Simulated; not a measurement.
# Filling a jellium sphere with rs = 3.12 bohr, 1 to 7 electrons, part 2 of 2

a radial solver, non-relativistic spin-polarised Kohn-Sham, PBE, spherically averaged shells.

## 7. Electron number 6

Next run: add 1p down. Settings of this run:

```ini
kind = jellium
xc = PBE
rs = 3.12  # bohr
electrons = 6
background = 6  # e
configuration = 1s2 1p(up 3, down 1)
```

From the run's result record (rounded, not every field):

```text
{
  "status": "converged",
  "energy_total [hartree]": -0.326963418,
  "energy_kinetic [hartree]": 0.5787778,
  "energy_external [hartree]": -7.25121,
  "energy_hartree [hartree]": 3.473304,
  "energy_xc [hartree]": -0.937751,
  "energy_background [hartree]": 3.809916,
  "orbitals [level, occupation, hartree, mean radius in bohr]": [
    ["1s up", 1, -0.217829, 3.98858],
    ["1p up", 3, -0.136671, 5.02203],
    ["1s down", 1, -0.19982, 3.84316],
    ["1p down", 1, -0.113155, 5.066]
  ],
  "r2_mean [bohr^2]": 24.69345,
  "mag [bohr magneton]": 2,
  "err": 4.2e-10,
  "spill_out [electrons]": 1.523568
}
```

Next run: add 1d up. Changed: configuration = 1s2 1p(up 3, down 0) 1d(up 1, down 0).

Result:

```text
{
  "status": "converged",
  "energy_total [hartree]": -0.273214722,
  "energy_kinetic [hartree]": 0.6413896,
  "energy_external [hartree]": -7.171649,
  "energy_hartree [hartree]": 3.402696,
  "energy_xc [hartree]": -0.9555673,
  "energy_background [hartree]": 3.809916,
  "orbitals [level, occupation, hartree, mean radius in bohr]": [
    ["1s up", 1, -0.236222, 3.98053],
    ["1p up", 3, -0.154597, 4.94191],
    ["1d up", 1, -0.0625141, 6.16955],
    ["1s down", 1, -0.20096, 3.60996]
  ],
  "r2_mean [bohr^2]": 26.11541,
  "mag [bohr magneton]": 4,
  "err": 1.3e-09,
  "spill_out [electrons]": 1.65746
}
```

Next run: add 2s up. Changed: configuration = 1s2 1p(up 3, down 0) 2s(up 1, down 0).

Result:

```text
{
  "status": "converged",
  "energy_total [hartree]": -0.261732424,
  "energy_kinetic [hartree]": 0.5911035,
  "energy_external [hartree]": -7.072088,
  "energy_hartree [hartree]": 3.325352,
  "energy_xc [hartree]": -0.9160166,
  "energy_background [hartree]": 3.809916,
  "orbitals [level, occupation, hartree, mean radius in bohr]": [
    ["1s up", 1, -0.249868, 3.92068],
    ["1p up", 3, -0.165886, 4.93847],
    ["2s up", 1, -0.0633933, 6.97127],
    ["1s down", 1, -0.208822, 3.8072]
  ],
  "r2_mean [bohr^2]": 29.21745,
  "mag [bohr magneton]": 4,
  "err": 1.6e-09,
  "spill_out [electrons]": 1.846543
}
```

Next run: move 1p up to 1p down. Changed: configuration = 1s2 1p(up 2, down 2).

Result:

```text
{
  "status": "converged",
  "energy_total [hartree]": -0.315412095,
  "energy_kinetic [hartree]": 0.5753528,
  "energy_external [hartree]": -7.243028,
  "energy_hartree [hartree]": 3.465931,
  "energy_xc [hartree]": -0.9235844,
  "energy_background [hartree]": 3.809916,
  "orbitals [level, occupation, hartree, mean radius in bohr]": [
    ["1s up", 1, -0.210958, 3.92781],
    ["1p up", 2, -0.127533, 5.04282],
    ["1s down", 1, -0.210958, 3.92781],
    ["1p down", 2, -0.127533, 5.04282]
  ],
  "r2_mean [bohr^2]": 24.81879,
  "mag [bohr magneton]": 0,
  "err": 2.7e-10,
  "spill_out [electrons]": 1.53773
}
```

The cation, at the same background. Changed: electrons = 5, configuration = 1s2 1p(up 3, down 0).

Result:

```text
{
  "status": "converged",
  "energy_total [hartree]": -0.149425401,
  "energy_kinetic [hartree]": 0.5366137,
  "energy_external [hartree]": -6.28395,
  "energy_hartree [hartree]": 2.61083,
  "energy_xc [hartree]": -0.8228355,
  "energy_background [hartree]": 3.809916,
  "orbitals [level, occupation, hartree, mean radius in bohr]": [
    ["1s up", 1, -0.37817, 3.83617],
    ["1p up", 3, -0.290183, 4.69728],
    ["1s down", 1, -0.342786, 3.55949]
  ],
  "r2_mean [bohr^2]": 20.88962,
  "mag [bohr magneton]": 3,
  "err": 1.4e-09,
  "spill_out [electrons]": 0.8933885
}
```

The anion, at the same background (1s2 1p(up 3, down 2)): an occupied level came out unbound, so its energy isn't used.

| candidate | configuration | above the lowest (eV) |
| --- | --- | --- |
| add 1p down | 1s2 1p(up 3, down 1) | lowest |
| add 1d up | 1s2 1p(up 3, down 0) 1d(up 1, down 0) | 1.46 |
| add 2s up | 1s2 1p(up 3, down 0) 2s(up 1, down 0) | 1.78 |
| move 1p up to 1p down | 1s2 1p(up 2, down 2) | 0.314 |

Lowest: 1s2 1p(up 3, down 1).

From the same record, its empty bound levels (hartree) and its density (bohr, e/bohr³):

```text
empty: [["1d up", -0.047912], ["2s up", -0.039933], ["1d down", -0.027293], ["2s down", -0.030972]]
r: [0.1988, 0.6982, 1.198, 1.697, 2.197, 2.696, 3.196, 3.695, 4.195, 4.694, 5.194, 5.693, 6.192, 6.692, 7.191, 7.691, 8.19, 8.69, 9.189, 9.689]
n: [0.007203, 0.007444, 0.007884, 0.008387, 0.008776, 0.008875, 0.008552, 0.00777, 0.006599, 0.005212, 0.003812, 0.00259, 0.001655, 0.001012, 0.0006018, 0.0003518, 0.000204, 0.0001174, 6.74e-05, 3.851e-05]
```

## 8. Electron number 7

Next run: add 1p down. Settings of this run:

```ini
kind = jellium
xc = PBE
rs = 3.12  # bohr
electrons = 7
background = 7  # e
configuration = 1s2 1p(up 3, down 2)
```

From the run's result record (rounded, not every field):

```text
{
  "status": "converged",
  "energy_total [hartree]": -0.406792627,
  "energy_kinetic [hartree]": 0.6584523,
  "energy_external [hartree]": -9.442572,
  "energy_hartree [hartree]": 4.550001,
  "energy_xc [hartree]": -1.098663,
  "energy_background [hartree]": 4.925988,
  "orbitals [level, occupation, hartree, mean radius in bohr]": [
    ["1s up", 1, -0.217031, 4.10171],
    ["1p up", 3, -0.140252, 5.14156],
    ["1s down", 1, -0.209062, 4.04611],
    ["1p down", 2, -0.130375, 5.1604]
  ],
  "r2_mean [bohr^2]": 26.43056,
  "mag [bohr magneton]": 1,
  "err": 2e-09,
  "spill_out [electrons]": 1.6505
}
```

Next run: add 1d up. Changed: configuration = 1s2 1p(up 3, down 1) 1d(up 1, down 0).

Result:

```text
{
  "status": "converged",
  "energy_total [hartree]": -0.340424097,
  "energy_kinetic [hartree]": 0.7181544,
  "energy_external [hartree]": -9.359449,
  "energy_hartree [hartree]": 4.474772,
  "energy_xc [hartree]": -1.099891,
  "energy_background [hartree]": 4.925988,
  "orbitals [level, occupation, hartree, mean radius in bohr]": [
    ["1s up", 1, -0.23417, 4.10577],
    ["1p up", 3, -0.157436, 5.08658],
    ["1d up", 1, -0.0701151, 6.21969],
    ["1s down", 1, -0.213545, 3.85291],
    ["1p down", 1, -0.127247, 5.04998]
  ],
  "r2_mean [bohr^2]": 27.58582,
  "mag [bohr magneton]": 3,
  "err": 3.8e-10,
  "spill_out [electrons]": 1.781811
}
```

Next run: add 2s up. Changed: configuration = 1s2 1p(up 3, down 1) 2s(up 1, down 0).

Result:

```text
{
  "status": "converged",
  "energy_total [hartree]": -0.327196248,
  "energy_kinetic [hartree]": 0.6762092,
  "energy_external [hartree]": -9.261277,
  "energy_hartree [hartree]": 4.397609,
  "energy_xc [hartree]": -1.065726,
  "energy_background [hartree]": 4.925988,
  "orbitals [level, occupation, hartree, mean radius in bohr]": [
    ["1s up", 1, -0.245383, 4.04629],
    ["1p up", 3, -0.166538, 5.09123],
    ["2s up", 1, -0.0675702, 6.7638],
    ["1s down", 1, -0.2189, 4.07859],
    ["1p down", 1, -0.141195, 5.08949]
  ],
  "r2_mean [bohr^2]": 29.89042,
  "mag [bohr magneton]": 3,
  "err": 7e-10,
  "spill_out [electrons]": 1.982191
}
```

The cation, at the same background. Changed: electrons = 6, configuration = 1s2 1p(up 3, down 1).

Result:

```text
{
  "status": "converged",
  "energy_total [hartree]": -0.20989586,
  "energy_kinetic [hartree]": 0.6195766,
  "energy_external [hartree]": -8.354168,
  "energy_hartree [hartree]": 3.564034,
  "energy_xc [hartree]": -0.9653276,
  "energy_background [hartree]": 4.925988,
  "orbitals [level, occupation, hartree, mean radius in bohr]": [
    ["1s up", 1, -0.371778, 3.96188],
    ["1p up", 3, -0.289294, 4.85426],
    ["1s down", 1, -0.35285, 3.82242],
    ["1p down", 1, -0.26469, 4.86411]
  ],
  "r2_mean [bohr^2]": 23.0912,
  "mag [bohr magneton]": 2,
  "err": 1.1e-09,
  "spill_out [electrons]": 1.044008
}
```

The anion, at the same background. Changed: electrons = 8, configuration = 1s2 1p6.

Result:

```text
{
  "status": "converged",
  "energy_total [hartree]": -0.474443369,
  "energy_kinetic [hartree]": 0.6735487,
  "energy_external [hartree]": -10.41011,
  "energy_hartree [hartree]": 5.557409,
  "energy_xc [hartree]": -1.221281,
  "energy_background [hartree]": 4.925988,
  "orbitals [level, occupation, hartree, mean radius in bohr]": [
    ["1s up", 1, -0.0796026, 4.22047],
    ["1p up", 3, -0.00755456, 5.51652],
    ["1s down", 1, -0.0796026, 4.22047],
    ["1p down", 3, -0.00755456, 5.51652]
  ],
  "r2_mean [bohr^2]": 30.82617,
  "mag [bohr magneton]": 0,
  "err": 3.9e-10,
  "spill_out [electrons]": 2.435079
}
```

| candidate | configuration | above the lowest (eV) |
| --- | --- | --- |
| add 1p down | 1s2 1p(up 3, down 2) | lowest |
| add 1d up | 1s2 1p(up 3, down 1) 1d(up 1, down 0) | 1.81 |
| add 2s up | 1s2 1p(up 3, down 1) 2s(up 1, down 0) | 2.17 |

The series goes on from 1s2 1p(up 3, down 2).

## 9. Trends over these counts

| N | configuration | unpaired | E/N (eV) | ionisation (eV) | affinity (eV) | second difference (eV) | spill-out (e) |
| --- | --- | --- | --- | --- | --- | --- | --- |
| 1 | 1s(up 1, down 0) | 1 | -1.110 | - | - | - | 0.45 |
| 2 | 1s2 | 0 | -1.608 | 6.28 | - | 1.519 | 0.65 |
| 3 | 1s2 1p(up 1, down 0) | 1 | -1.268 | 4.28 | - | -0.868 | 1.00 |
| 4 | 1s2 1p(up 2, down 0) | 2 | -1.315 | 5.10 | - | -0.638 | 1.21 |
| 5 | 1s2 1p(up 3, down 0) | 3 | -1.470 | 5.56 | - | 0.549 | 1.36 |
| 6 | 1s2 1p(up 3, down 1) | 2 | -1.483 | 4.83 | - | -0.628 | 1.52 |
| 7 | 1s2 1p(up 3, down 2) | 1 | -1.581 | 5.36 | 1.84 | - | 1.65 |

The second difference is E(N+1) + E(N-1) - 2E(N) of neutral clusters.

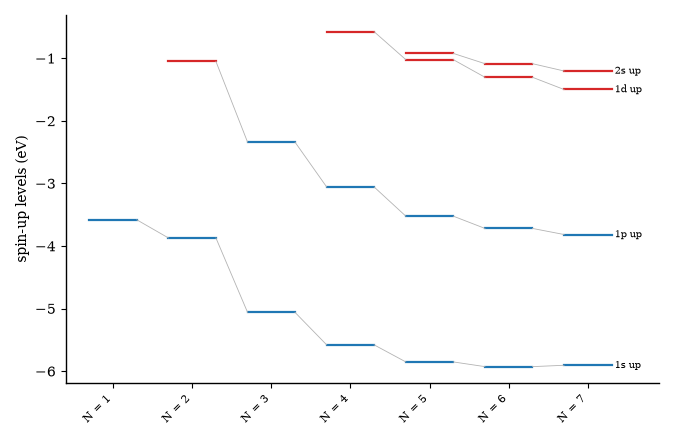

Spin-up levels of the kept configurations; wholly or partly filled blue, empty red.

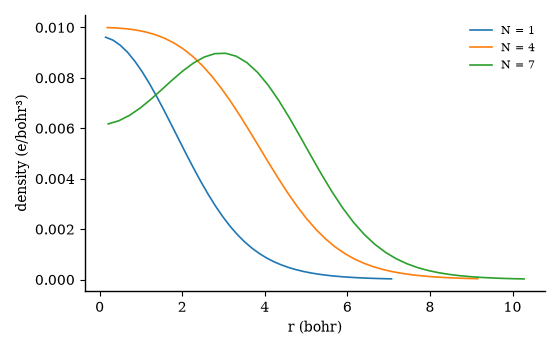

Electron densities along the radius.

## 10. Outcome

The summary covers parts 1 to 2.

```
                 quantity                             value
       closed shells at N                                 2
largest second difference  1.52 eV at N = 2 (of N = 2 to 6)
  most unpaired electrons                        3 at N = 5
      ionisation energies                   4.28 to 6.28 eV
   configuration at N = 7              1s2 1p(up 3, down 2)
```

**Reading.** All occupied shells are full at N = 2, and the second difference peaks there. Among the lowest states kept at each count, up to 3 electrons are unpaired (N = 5), since exchange favours parallel spins. The anion gave no bound, converged state at N = 2, 3, 4, 5 and 6; semilocal functionals bind extra electrons too weakly, through self-interaction. The ions keep the filling of the neutral cluster, less or plus one electron, without a search of their own. Spherical averaging forbids deformation, and the greedy search can miss a lower configuration.
